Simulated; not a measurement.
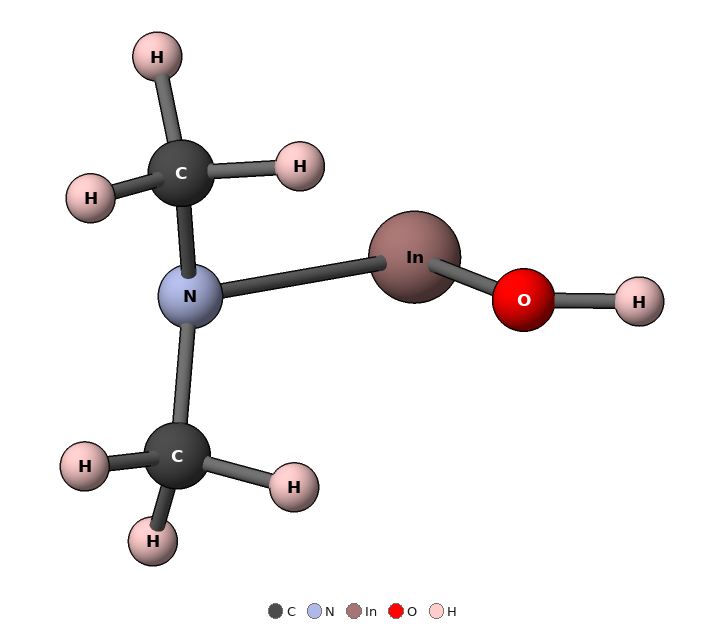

State: neutral, doublet. Harmonic vibrations computed with UKS PBE0-D4/def2-TZVP, core potentials on In at a stationary point of the same level.

> Minimum or transition state?

A minimum: no imaginary frequency, and the lowest mode lies at 38 cm⁻¹.

> List the wavenumbers.

30 modes: 38, 104, 131, 142, 147, 166, 239, 304, 454, 481, 613, 930, 969, 1021, 1076, 1221, 1232, 1375, 1393, 1451, 1470, 1471, 1498, 2982, 2987, 3050, 3054, 3112, 3113, 3888 cm⁻¹.

A run of the PBE0-D4/def2-TZVP vibrational analysis behind this (12 atoms in its input) took 1.9 min of wall time on one NVIDIA H100 GPU, with 2 threads of AMD EPYC 7R13. The host and GPU were shared, and the program was a development build.
